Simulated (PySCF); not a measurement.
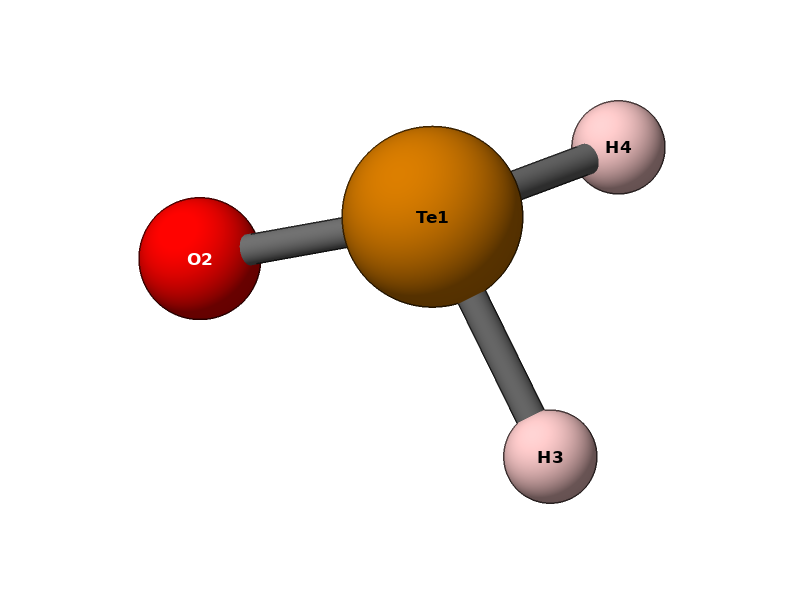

The questions are on Mulliken charges. The computed structure is the end point of a PBE0/def2-TZVP with core potentials optimisation. Level of theory: RKS-based PBE0, Te def2-TZVP with ECP28, O def2-TZVP, H def2-TZVP; scalar-relativistic core potentials; density fitting (PySCF 2.14.0).

Give the Mulliken charges atom by atom.

```json
{"atom": "Te1", "value (e)": "0.59"}
{"atom": "O2", "value (e)": "−0.65"}
{"atom": "H3", "value (e)": "0.03"}
{"atom": "H4", "value (e)": "0.03"}
```

Mulliken values depend strongly on the basis set and can even reverse the polarity of a bond.

The PySCF run behind this (4 atoms in its input) took 17 s on 4 threads (processor not recorded).
